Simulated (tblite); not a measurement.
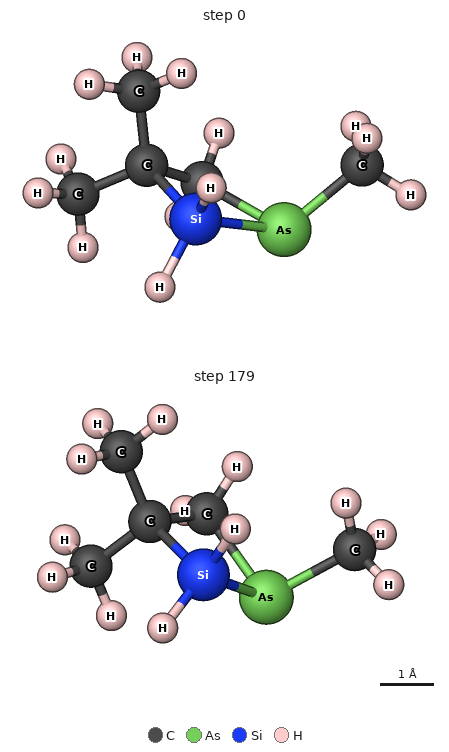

The structure of C5H13AsSi before (top) and after (bottom) a relaxation, at one scale.

The picture is a ball-and-stick view, seen face on.

Computed with GFN2-xTB geometry optimisation, gas phase (tblite 0.8.0). 

Describe what moved and what it gained.

Answer. The energy falls by 23.1 kcal/mol in 179 geometry steps. An H atom moves most after the best rigid fit: 1.31 Å. Largest moves by element: H 1.31 Å, C 0.59 Å, As 0.55 Å, Si 0.18 Å. Among the contacts that change: C–Si 1.858 → 1.926 Å, As–Si 2.284 → 2.348 Å, As–C 1.956 → 2.007 Å, C–C 1.485 → 1.522 Å. Bond angles that change, for instance: C–As–Si 118.0° → 99.8°, As–Si–H 109.5° → 123.3°, As–C–C 114.6° → 101.4°. Groups turn about As–C by about 50°, C–C by about 40°, C–Si by about 35°. The run took 2.5 s on 1 thread of Arm Neoverse N1 (shared host).
